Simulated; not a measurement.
# Electronic density of states of amorphous HfO₂ at 7.99 g/cm³

Amorphous HfO₂ at 7.99 g/cm³. The cell has 84 atoms. It was melted and quenched with a classical force field, with Zr in place of Hf, then relaxed with the functional used here. Computed with PBE (a plane-wave cutoff of 420 eV and the Γ point alone). The curves show what each element contributes.

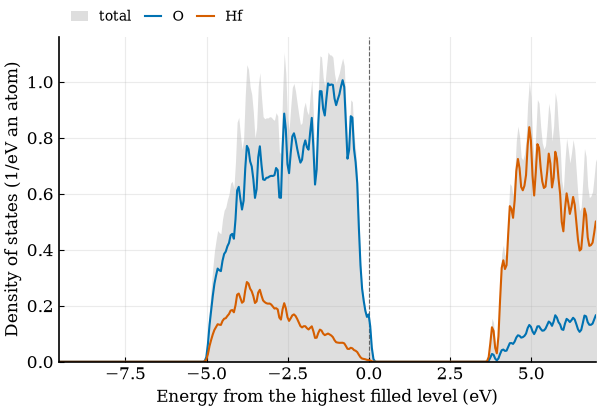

Filled and empty levels are 3.8 eV apart. Only the Γ point was run; other k-points may narrow this a little. The uppermost 1.5 eV of filled states are almost all O p. In the first eV above the gap, Hf d has the largest share (about 80 %). Gaps from PBE are as a rule too small. Spin–orbit coupling is left out. This cell is one sample of the disorder; single levels at the edges of the gap, and with them its width, differ from sample to sample.

The run (SCF and DOS, PBE, HfO2, 84 atoms, k-mesh 1×1×1, cutoff 420 eV) took 50 s on 4 threads of Intel Xeon at 2.70GHz, shared host.
